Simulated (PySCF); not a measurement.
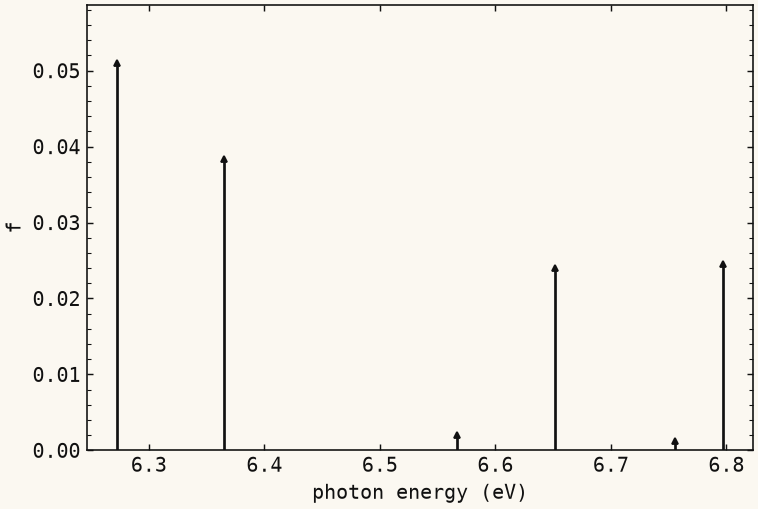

Vertical TDDFT excitations, PBE0/def2-SVPD in PySCF, at a GFN2-xTB geometry (no frequency check), gas phase. The lowest 6 singlet states are shown.

> Which molecule gives this spectrum?
A. C₄H₅BrO₂, SMILES COC(=O)/C=C\Br
B. C₃H₅FS, SMILES F[C@@H]1C[C@H]1S
C. C₃H₈P₂, SMILES PCP1CC1

Option C. Its lowest singlet lies at 6.27 eV (f = 0.051) and the brightest of those computed is S1 at 6.27 eV (198 nm), f = 0.051, mainly HOMO → LUMO (87 %).

Note: the tight-binding geometry is rougher than a DFT one and adds to the error; one conformer of a flexible molecule; core orbitals are frozen in the response.

Time and hardware: 3 timed runs behind this (TDDFT PBE0/def2-SVPD) took 10 to 35 s of wall time each, on one thread of Arm Neoverse V1 or Arm Neoverse V2. Shared hosts.
